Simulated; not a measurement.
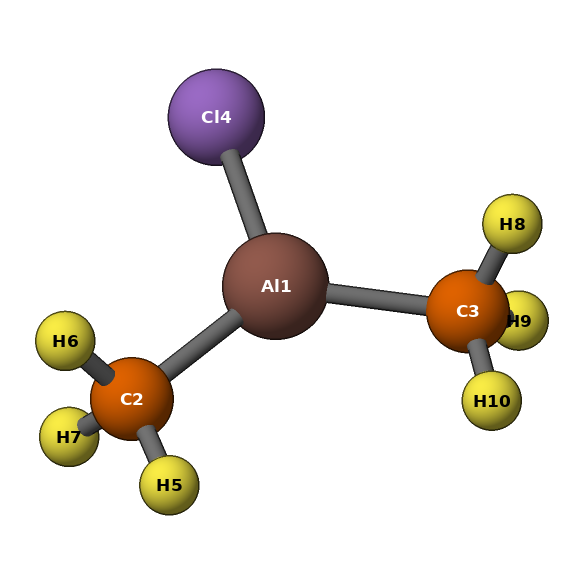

The questions are on Mulliken charges. The computed structure is the end point of a PBE0-D4/def2-TZVP optimisation. Method: RKS PBE0-D4/def2-TZVP.

Give the Mulliken charges atom by atom.

```csv
atom,value (e)
Al1,0.62
C2,−0.60
C3,−0.60
Cl4,−0.29
H5,0.14
H6,0.15
H7,0.15
H8,0.15
H9,0.15
H10,0.14
```

Mulliken values depend strongly on the basis set and can even reverse the polarity of a bond.

Time and hardware: the PBE0-D4/def2-TZVP vibrational analysis behind this (10 atoms in its input) took 52 s on 8 threads of Arm Neoverse V1. The host was shared, and the program was a development build.
